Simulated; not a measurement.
## CsPbCl3 (model cell, started as cubic perovskite with Pb in the octahedra): following an unstable mode

Which phase does CsPbCl3 (model cell, started as cubic perovskite with Pb in the octahedra) fall into along its unstable mode, and how much energy does it gain?

Program: an electronic-structure code. Level of theory: DFT PBEsol, scalar-relativistic, plane waves, PAW; PAW set soft_1. Results are calculated unless marked as measured.

## 1. The starting structure

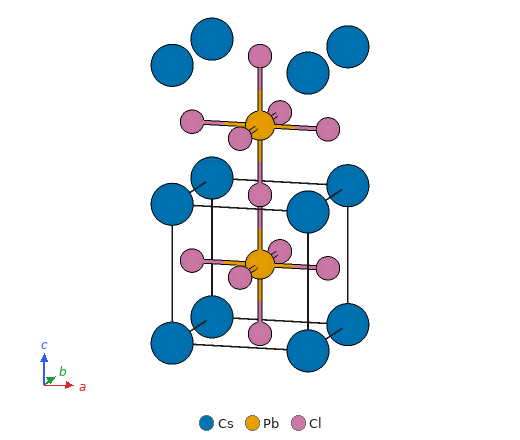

The starting structure, seen slightly off an axis (caesium blue, lead orange, chlorine pink). 1×1×2 cells are drawn. Some periodic images of atoms are drawn too.

## 2. The dispersion

The cell comes from relaxations at this level that are not shown. Stability and thermal properties need the whole zone. Linear response on a 2×2×2 q mesh gives force constants as far as a supercell of that size would, and the tensors from the zone-centre run are typed in so that the long-range dipole term is interpolated apart.

input.yaml reads:

```yaml
crystal:
  lattice:
    - [5.6180085334, 0.0, 0.0]
    - [0.0, 5.6180085334, 0.0]
    - [0.0, 0.0, 5.6180085334]
  atoms:
    - { symbol: Cs, position: [0.0, 0.0, 0.0] }
    - { symbol: Pb, position: [0.5, 0.5, 0.5] }
    - { symbol: Cl, position: [0.5, 0.5, 0.0] }
    - { symbol: Cl, position: [0.5, 0.0, 0.5] }
    - { symbol: Cl, position: [0.0, 0.5, 0.5] }
kpoints:
  mp_grid: { grid: [8, 8, 8] }
hamiltonian:
  xc: pbesol
  pseudopotentials: { kind: paw, paw: { folder: soft_1 }, xc_functional: pbe }
scf:
  occupations: { method: fixed }
output:
  eigenvalues: true
phonons:
  method: dfpt
  qmesh: [2, 2, 2]
  temperatures: { t_max: 1000, t_step: 50 }
  qpath:
    path:
      - [[0.0, 0.0, 0.0], [0.0, 0.5, 0.0], [0.5, 0.5, 0.0], [0.0, 0.0, 0.0], [0.5, 0.5, 0.5], [0.0, 0.5, 0.0]]
      - [[0.5, 0.5, 0.5], [0.5, 0.5, 0.0]]
    npoints: 10
  non_analytic_term:
    high_frequency_dielectric_tensor: [[4.0408, 0.0, 0.0], [0.0, 4.0408, 0.0], [0.0, 0.0, 4.0408]]
    born_effective_charges:
      - { species: Cs, tensor: [[1.3223, 0.0, 0.0], [0.0, 1.3223, 0.0], [0.0, 0.0, 1.3223]] }
      - { species: Pb, tensor: [[3.9499, 0.0, 0.0], [0.0, 3.9499, 0.0], [0.0, 0.0, 3.9499]] }
      - { species: Cl, tensor: [[-0.7258, 0.0, 0.0], [0.0, -0.7258, 0.0], [0.0, 0.0, -3.8207]] }
      - { species: Cl, tensor: [[-0.7258, 0.0, 0.0], [0.0, -3.8207, 0.0], [0.0, 0.0, -0.7258]] }
      - { species: Cl, tensor: [[-3.8207, 0.0, 0.0], [0.0, -0.7258, 0.0], [0.0, 0.0, -0.7258]] }
    source: "zone-centre run at this cell"
```

On the command line:

```sh
dft run input.yaml --threads 4 --pin off --max-ram 16384MiB --backend cpu --events-out ev --progress --plain --runs-dir out
```

Numbers of over 12 decimals in the logs are rounded to 6 here.

The program printed:

```text
Engine: dft, aarch64-unknown-linux-gnu
Pseudopotentials: kind: paw
Pseudopotential: Cs, paw, valence charge 9, recommended cutoff 420 eV (normal), soft_1/Cs.paw
Pseudopotential: Pb, paw, valence charge 14, recommended cutoff 420 eV (normal), soft_1/Pb.paw
Pseudopotential: Cl, paw, valence charge 7, recommended cutoff 420 eV (normal), soft_1/Cl.paw
Functional definition: PBEsol
  exchange = pbesol_x
  correlation = pbesol_c
Crystal: 5 atoms, lattice volume = 177.316 Å³
Basis set: ecut = 420 eV, 3431 PW (Γ), exchange–correlation on 80×80×80 points (8 copies of the dense FFT grid, shifted against one another)
Bands: 27, of which v1, the nominal top of the filled ones, is band 22 counted from 1 (21 counted from 0)
Symmetry: 48 space group operations
k-points: 35 of 512
Non-local potential: Cs, projectors of the file, l = 0: 3, l = 1: 2, l = 2: 2, l = 3: 2
Non-local potential: Pb, projectors of the file, l = 0: 2, l = 1: 2, l = 2: 2, l = 3: 1
Non-local potential: Cl, projectors of the file, l = 0: 2, l = 1: 2, l = 2: 1
PAW form: soft (Blöchl's): semilocal exchange-correlation on the pseudo side does not see the compensation charge
PAW frozen core: Cs, regenerated for the run's functional, and the local potential with it (the file was generated under x = pbe(κ = 0.804, μ = 0.219515), c = pbe(β = 0.066725))
PAW frozen core: Pb, regenerated for the run's functional, and the local potential with it (the file was generated under x = pbe(κ = 0.804, μ = 0.219515), c = pbe(β = 0.066725))
PAW frozen core: Cl, regenerated for the run's functional, and the local potential with it (the file was generated under x = pbe(κ = 0.804, μ = 0.219515), c = pbe(β = 0.066725))
PAW one-centre angular grid: Cs, 194 points (default); XC on 64 Gauss nodes
PAW one-centre angular grid: Pb, 590 points (default); XC on 64 Gauss nodes
PAW one-centre angular grid: Cl, 110 points (default); XC on 64 Gauss nodes
Initial density: superposition of atomic densities (chi_scale 0.1, normalization cell, long waves kept (reshape's long-wave potential 0.01 eV rms))
Initial wavefunctions: pseudopotential atomic-orbital guess
Functional: x = pbesol(κ = 0.804, μ = 0.123457), c = pbesol(β = 0.046)
SCF iter   1: F=—  HF=-20534.057177 eV  |F-HF|=—  |Δ(HF+E_count)|=         —  Δρ=2.39e-2  dr2=2.20e0  ethr=3.10e-3  ⟨swp⟩=5.0  Hψ=3962  notcnv=0  defer=61
preconditioner: auto → Resta (q_TF=auto, 2.163 Å⁻¹)  ε∞=3.0  [insulator: Δε(μ)=1.494 eV  Ē_g=12.631 eV  n_scr=26 (ndim 8)  ℏωp=18.1 eV  f_vac=0.014  ε∞_Penn≈3.0]
SCF iter   2: F=—  HF=-20533.316875 eV  |F-HF|=—  |Δ(HF+E_count)|=   7.40e-1  Δρ=1.08e-2  dr2=6.67e-1  ethr=3.10e-3  ⟨swp⟩=3.6  Hψ=2169  notcnv=0  defer=73
SCF iter   3: F=—  HF=-20532.999035 eV  |F-HF|=—  |Δ(HF+E_count)|=   3.18e-1  Δρ=3.19e-3  dr2=5.25e-2  ethr=1.52e-3  ⟨swp⟩=3.7  Hψ=2167  notcnv=0  defer=94
SCF iter   4: F=—  HF=-20532.980830 eV  |F-HF|=—  |Δ(HF+E_count)|=   1.82e-2  Δρ=1.16e-3  dr2=3.28e-3  ethr=1.19e-4  ⟨swp⟩=3.0  Hψ=1786  notcnv=0  defer=96
SCF iter   5: F=—  HF=-20532.982002 eV  |F-HF|=—  |Δ(HF+E_count)|=   1.17e-3  Δρ=1.95e-4  dr2=7.22e-5  ethr=7.46e-6  ⟨swp⟩=2.9  Hψ=1551  notcnv=0  defer=102
SCF iter   6: F=—  HF=-20532.982110 eV  |F-HF|=—  |Δ(HF+E_count)|=   1.08e-4  Δρ=2.58e-5  dr2=1.23e-6  ethr=1.64e-7  ⟨swp⟩=2.0  Hψ=1698  notcnv=0  defer=102
SCF iter   7: F=—  HF=-20532.982116 eV  |F-HF|=—  |Δ(HF+E_count)|=   6.07e-6  Δρ=7.04e-6  dr2=6.40e-8  ethr=2.80e-9  ⟨swp⟩=2.0  Hψ=1676  notcnv=0  defer=94
SCF iter   8: F=—  HF=-20532.982116 eV  |F-HF|=—  |Δ(HF+E_count)|=   3.37e-8  Δρ=1.34e-6  dr2=2.78e-9  ethr=1.46e-10  ⟨swp⟩=2.0  Hψ=1645  notcnv=0  defer=94
SCF iter   9: F=—  HF=-20532.982116 eV  |F-HF|=—  |Δ(HF+E_count)|=   2.20e-9  Δρ=2.31e-7  dr2=9.68e-11  ethr=6.32e-12  ⟨swp⟩=2.0  Hψ=1645  notcnv=0  defer=94
SCF iter  10: F=-20532.982116 eV  HF=-20532.982116 eV  |F-HF|=1.09e-11  |Δ(HF+E_count)|=  2.18e-10  Δρ=4.09e-8  dr2=5.08e-12  ethr=1.00e-12  ⟨swp⟩=16.4  Hψ=7232  notcnv=0
SCF 1 converged in 10 iterations: F = -20532.982116 eV  dr2 = 5.08e-12
  greatest PAW one-centre occupation: 0.982 electrons in one spin orbital (limit 2), on the Pb atom at site 1 (counted from 0), in its partial waves of l = 2
NSCF: frozen V_eff on 35 k-points
NSCF: frozen V_eff on 125 k-points
DFPT response loops at q = (0, 0, 0) (fractional): preconditioner auto → Resta (q_TF=auto, 2.163 Å⁻¹)  ε∞=5.7 (no band partly filled); β = 1.00, the filter's whole step (`scf.mixing.beta` (0.50) is not read by the response loops at its default; to damp them type it under 1.00, their step now; it binds the ground state too); Broyden in place of MSR1
NSCF: frozen V_eff on 250 k-points
DFPT response loops at q = (0, 0, -0.5) (fractional): mixed as the last ones told, above
NSCF: frozen V_eff on 250 k-points
DFPT response loops at q = (0, -0.5, -0.5) (fractional): mixed as the last ones told, above
NSCF: frozen V_eff on 250 k-points
DFPT response loops at q = (-0.5, -0.5, -0.5) (fractional): mixed as the last ones told, above
SCF converged after 10 iterations
Free energy (F): -20532.982116 eV
Harris-Foulkes:  -20532.982116 eV  (|F-HF|=1.09e-11)
Internal energy: -20532.982116 eV  (E = F + TS)
E sigma→0 (E₀):  -20532.982116 eV
Fermi energy:    3.945302 eV
--- Per-component energies (eV) ---
  E_band       = -238.535051
  E_kinetic    = 892.681841
  E_local      = -2616.653482  (includes V_loc(G=0)·N_el)
  E_nonlocal   = 426.044347
  E_hartree    = 983.169164
  E_xc         = -702.554641
  E_vxc        = -624.683971  (∫ρ·V_xc dr)
  E_paw        = -17141.423365  (= ΣΔE_a)
  E_vpaw       = -282.262405  (= ΣTr[D̂ρ^β])
  E_aug_tail   = 0.000327  (compensation charges beyond the density's cutoff)
  E_ewald      = -2374.687937
  E_core_change = 0.441631  (= ΣΔE_core)
  E_smearing   = -0.000000  (= −TS)
  E_closure    = 0.000000  (closes the sum)
  Σ components = -20532.982116   (vs F -20532.982116, Δ=0.00e0)
--- Band table (eV; the first three rows and the last of 35) ---
  k-point 0: bands = [... 18 lower, 1.3664, 1.4719, 1.4719, 1.4719, 7.1954, 8.2031, 8.2031, 9.0891, ... 1 higher]
  k-point 1: bands = [... 18 lower, 1.3516, 1.4558, 1.4558, 1.4698, 7.3457, 8.3071, 8.3154, 9.1366, ... 1 higher]
  k-point 2: bands = [... 18 lower, 1.3156, 1.4170, 1.4170, 1.5569, 7.7025, 8.5096, 8.6113, 8.7342, ... 1 higher]
  k-point 34: bands = [... 18 lower, 1.7969, 1.7969, 1.7969, 3.9453, 5.7875, 5.7875, 5.7875, 8.9618, ... 1 higher]
--- Phonons (Γ-DFPT): 4 representative perturbations + reference (Σ response iterations 15) ---
  ASR residual: 5.114e-5 → 0.000e0 eV/Å²; symmetrization residual: 3.862e-5 eV/Å²
  ASR residual per site (eV/Å²): 2.04e-5 4.84e-6 5.11e-5 5.11e-5 5.11e-5
  Γ frequencies (cm⁻¹): -21.53 -21.53 -21.53 0.00 0.00 0.00 20.32 20.32 20.32 51.77 51.77 51.77 136.27 136.27 136.27
--- Phonons (arbitrary-q DFPT): 4 irreducible q on the 2×2×2 mesh ---
  q = [0.0000, 0.0000, 0.0000] (star 1, of the zone-centre solve; hermiticity 3.14e-5, symmetrization 2.83e-12): -21.53 -21.53 -21.53 -0.00 -0.00 -0.00 20.32 20.32 20.32 51.77 51.77 51.77 136.27 136.27 136.27
  q = [0.0000, 0.0000, -0.5000] (star 3, 9 solved perturbations in 975 linear systems a pass and spin channel, the states on 125 of 512 k-point pairs; hermiticity 7.27e-6, symmetrization 2.16e-12): -13.29 -13.29 10.52 10.52 35.23 38.61 42.94 42.94 43.82 43.82 52.10 110.91 136.48 136.48 248.14
  q = [0.0000, -0.5000, -0.5000] (star 3, 9 solved perturbations in 975 linear systems a pass and spin channel, the states on 125 of 512 k-point pairs; hermiticity 5.61e-6, symmetrization 1.89e-13): -47.54 -20.58 -20.58 7.88 34.67 41.34 41.34 45.25 45.25 87.55 102.63 102.63 136.57 220.88 256.91
  q = [-0.5000, -0.5000, -0.5000] (star 1, 4 solved perturbations in 350 linear systems a pass and spin channel, the states on 125 of 512 k-point pairs; hermiticity 7.16e-7, symmetrization 1.50e-11): -47.99 -47.99 -47.99 -11.66 -11.66 -11.66 80.88 80.88 80.88 98.51 98.51 98.51 220.60 220.60 262.90
  sum rule: each row above includes the acoustic sum rule's correction from the zone centre's row sums; it moved no ω² by more than (0.63 cm⁻¹)²
  mesh force constants: q→R imaginary residual 6.57e-18; ASR residual 5.114e-5 → 0.000e0 eV/Å²; symmetrization residual 7.994e-15 eV/Å²
  interpolated dispersion: 63 rows × 15 modes
  density of states and harmonic sums: on the 12×12×12 q-mesh, interpolated from the force constants of a 2×2×2 supercell (with the dipole–dipole term of supplied tensors)
  largest difference from the sums on the solved wave vectors: F 3.48e-2 eV, S 3.65e-5 and C_V 1.56e-5 eV/K
  zero-point energy: 0.064406 eV/cell   skipped modes (ω ≤ 0): 289, of them read as no rigid motion or as one in doubt: 286 (3.394e0 modes/cell left out, lowest -47.99 cm⁻¹)   left out of the sums: 2.26e-1 of the cell's modes: C_V's classical limit lies that fraction below 3 k_B per atom; for a crystal, a wire or a layer, F and S can be off by more, and a phonons.interpolated_qmesh denser along its periods is the remedy for the sampling
```

It took 6.8 min on 4 threads of Arm Neoverse V1, shared host; peak memory 1.9 GiB; 27 min of CPU time.

Numbers from this step:

```
gap on the k-mesh                                       : 1.842 eV
volume per atom                                         : 35.46 Å³
sum-rule residual before enforcement                    : 5.11e-5 eV/Å²
lowest frequency on the path                            : -47.99 cm⁻¹
point group                                             : m-3m
highest frequency on the path or at a solved wavevector : 262.9 cm⁻¹
highest optical mode at the zone centre (no LO-TO term) : 136.3 cm⁻¹
lowest optical zone-centre mode                         : -21.53 cm⁻¹
lowest mode on the q mesh (acoustic modes at Γ apart)   : -47.99 cm⁻¹
```

Frequencies (cm⁻¹) solved at each irreducible wavevector; negative means imaginary. Frequencies by wavevector, by row:

```
q in reciprocal lattice units  star  mode 1  mode 2  mode 3  mode 4  mode 13  mode 14  mode 15
                        0 0 0     1   -21.5   -21.5   -21.5       0    136.3    136.3    136.3
                     0 0 -0.5     3   -13.3   -13.3    10.5    10.5    136.5    136.5    248.1
                  0 -0.5 -0.5     3   -47.5   -20.6   -20.6     7.9    136.6    220.9    256.9
               -0.5 -0.5 -0.5     1     -48     -48     -48   -11.7    220.6    220.6    262.9
```

Interpolated from a 2×2×2 q mesh, with the LO-TO term (at Γ the limit along the path; where Γ stands inside the path, tables give the limit on arrival). Phonon branches along the path, in cm⁻¹:

```
    point  branch 1  branch 2  branch 3  branch 4  branch 12  branch 13  branch 14  branch 15
        Γ       -22       -22         0         0         56        136        136        232
        X       -13       -13        10        10        111        136        136        248
        M       -48       -21       -21         8        103        137        221        257
        Γ       -22       -22         0         0         56        136        136        232
        R       -48       -48       -48       -12         98        221        221        263
        X       -13       -13        10        10        111        136        136        248
jump to R       -48       -48       -48       -12         98        221        221        263
        M       -48       -21       -21         8        103        137        221        257
```

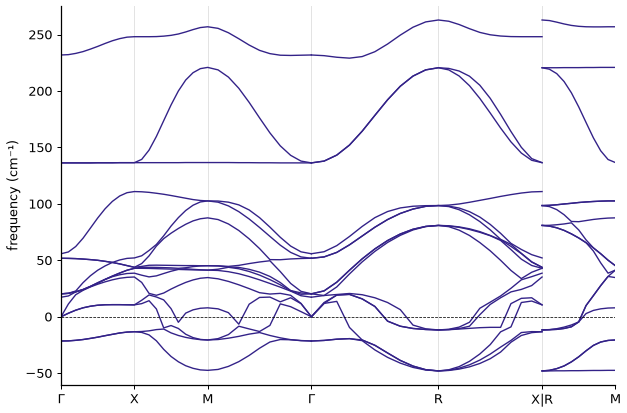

Phonon branches along the path.

Symmetry leaves 4 wavevectors to solve. The lowest mode among them, the acoustic zeros apart, lies at q = (-0.5, -0.5, -0.5) and is imaginary, 48.0i cm⁻¹, so the energy falls along it.

## 3. The mode frozen in, largest atomic shift 0 Å

The mode followed lies at q = (-0.5, -0.5, -0.5) with frequency 48.0i cm⁻¹ and is 3-fold degenerate, the softest among the wavevectors solved. At small amplitude the distorted cell has space group no. 74 by a symmetry search on the positions. The undistorted cell that holds it gives the zero of energy on the same k mesh.

System of this step: CsPbCl3 (model cell, started as cubic perovskite with Pb in the octahedra). The structure is cubic, space group Pm-3m (No. 221). Conventional cell: a = 5.618 Å, b = 5.618 Å, c = 5.618 Å, α = 90.00°, β = 90.00°, γ = 90.00°. Nearest to Cs lie 12 Cl at 3.97 Å. Nearest to Pb lie 6 Cl at 2.81 Å. Cl has 2 Pb at 2.81 Å and 4 Cs at 3.97 Å nearest. Farther neighbours and most contacts between anions are not listed.

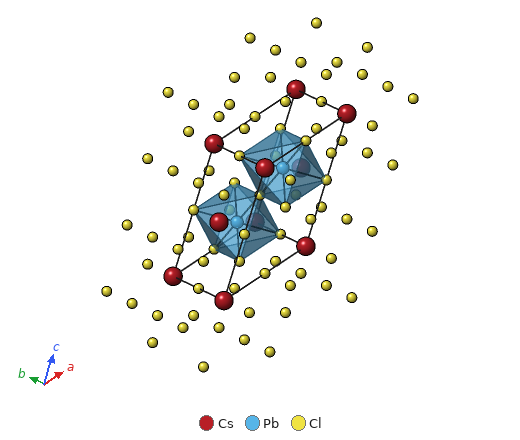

The cell of this step (caesium red, lead blue, chlorine yellow). Some periodic images of atoms are drawn too.

input.yaml reads:

```yaml
crystal:
  lattice:
    - [5.6180085334, 5.6180085334, 0.0]
    - [5.6180085334, 0.0, 5.6180085334]
    - [5.6180085334, 0.0, -5.6180085334]
  atoms:
    - { symbol: Cs, position: [0.0, 0.0, 0.0] }
    - { symbol: Cs, position: [0.0, 0.5, 0.5] }
    - { symbol: Pb, position: [0.5, 0.25, 0.75] }
    - { symbol: Pb, position: [0.5, 0.75, 0.25] }
    - { symbol: Cl, position: [0.5, 0.0, 1.0] }
    - { symbol: Cl, position: [0.5, 0.5, 0.5] }
    - { symbol: Cl, position: [0.0, 0.0, 0.5] }
    - { symbol: Cl, position: [0.0, 0.5, 0.0] }
    - { symbol: Cl, position: [0.5, 0.0, 0.5] }
    - { symbol: Cl, position: [0.5, 0.5, 0.0] }
kpoints:
  mp_grid: { grid: [6, 6, 6] }
hamiltonian:
  xc: pbesol
  pseudopotentials: { kind: paw, paw: { folder: soft_1 }, xc_functional: pbe }
scf:
  occupations: { method: gaussian, width: 0.02 }
output:
  forces: true
  stress: true
  eigenvalues: true
```

The program printed:

```text
[...]
Crystal: 10 atoms, lattice volume = 354.631 Å³
Basis set: ecut = 420 eV, 6879 PW (Γ), exchange–correlation on 108×108×108 points (8 copies of the dense FFT grid, shifted against one another)
Bands: 54, of which v1, the nominal top of the filled ones, is band 44 counted from 1 (43 counted from 0)
Symmetry: 96 space group operations
[...]
k-points: 16 of 216
[...]
k-point 0: bands = [... 40 lower, 1.7968, 1.7968, 1.7968, 3.9452, 5.7875, 5.7875, 5.7875, 7.1953, ... 4 higher]
  k-point 1: bands = [... 40 lower, 1.7371, 1.7371, 1.7654, 3.4905, 6.0884, 6.0884, 6.2307, 7.3919, ... 4 higher]
  k-point 2: bands = [... 40 lower, 1.6388, 1.6388, 1.6817, 2.6524, 6.8373, 6.8373, 7.0594, 7.8404, ... 4 higher]
  k-point 15: bands = [... 40 lower, 1.4907, 1.7009, 2.3710, 2.7332, 6.5029, 6.7560, 7.2278, 8.5928, ... 4 higher]
[key lines of the parts left out:]
SCF converged after 8 iterations
Free energy (F): -41065.964600 eV
Fermi energy:    4.866254 eV
P = ⅓ Tr σ = -0.0013 GPa (-0.013 kbar)
```

Elapsed: 6.7 s, on 4 threads; peak memory 0.91 GiB.

This step gave:

* pressure: -0.001303 GPa
* energy from the undistorted cell: 0 meV/atom

At this level the gap is 1.84 eV on the k-mesh of the self-consistent run, which can miss the band edges.

## 4. The mode frozen in, largest atomic shift 0.6 Å

The atoms are moved along the unstable eigenvector, the largest shift by 0.6 Å, with the cell fixed.

input.yaml, the sections that differ from step 3:

```yaml
crystal:
  lattice:
    - [5.6180085334, 5.6180085334, 0.0]
    - [5.6180085334, 0.0, 5.6180085334]
    - [5.6180085334, 0.0, -5.6180085334]
  atoms:
    - { symbol: Cs, position: [0.0, 0.0, 0.0] }
    - { symbol: Cs, position: [0.0, 0.5, 0.5] }
    - { symbol: Pb, position: [0.5, 0.25, 0.75] }
    - { symbol: Pb, position: [0.5, 0.75, 0.25] }
    - { symbol: Cl, position: [0.5755185874, -0.0755185874, 0.9244814126] }
    - { symbol: Cl, position: [0.4244814126, 0.5755185874, 0.5755185874] }
    - { symbol: Cl, position: [0.0, 0.0377592937, 0.4622407063] }
    - { symbol: Cl, position: [0.0, 0.4622407063, 0.0377592937] }
    - { symbol: Cl, position: [0.5, 0.0377592937, 0.4622407063] }
    - { symbol: Cl, position: [0.5, 0.4622407063, 0.0377592937] }
# kpoints, hamiltonian, scf, output: as in step 3
```

The program printed:

```text
[...]
Crystal: 10 atoms, lattice volume = 354.631 Å³
Basis set: ecut = 420 eV, 6879 PW (Γ), exchange–correlation on 108×108×108 points (8 copies of the dense FFT grid, shifted against one another)
Bands: 54, of which v1, the nominal top of the filled ones, is band 44 counted from 1 (43 counted from 0)
Symmetry: 8 space group operations
[...]
k-points: 46 of 216
[...]
k-point 0: bands = [... 40 lower, 1.6352, 1.6746, 1.6874, 3.5110, 5.7227, 5.7440, 5.7635, 7.3805, ... 4 higher]
  k-point 1: bands = [... 40 lower, 1.6225, 1.6481, 1.6980, 3.1488, 5.9729, 6.0061, 6.0926, 7.5704, ... 4 higher]
  k-point 2: bands = [... 40 lower, 1.5774, 1.5898, 1.7056, 2.4438, 6.5783, 6.6339, 6.8424, 7.9240, ... 4 higher]
  k-point 45: bands = [... 40 lower, 1.4457, 1.5991, 2.2203, 2.4976, 6.2981, 6.4651, 6.9150, 8.1069, ... 4 higher]
[key lines of the parts left out:]
SCF converged after 8 iterations
Free energy (F): -41066.066111 eV
Fermi energy:    4.616835 eV
P = ⅓ Tr σ = -0.4587 GPa (-4.587 kbar)
```

The job ended after 17 s (4 threads; peak memory 1.2 GiB).

This step gave:

```
pressure                         : -0.4587 GPa
gap on the k-mesh                : 2.212 eV
energy from the undistorted cell : -10.15 meV/atom
```

The energy, extrapolated to zero smearing, is -10.15 meV/atom against the undistorted cell.

The run ends at a pressure of -0.46 GPa, with forces up to 0.12 eV/Å.

(Continued in part 2 of 3.)

[Logs are printed without paths, hosts, clocks, repeated set-up lines and the standing remarks that a program may print on its own settings, such as how far it seeks lower states.]

[Hosts, paths, dates, database ids (printed as entryN), source tags and the programs' standing remarks are cut or masked in the printed files.]
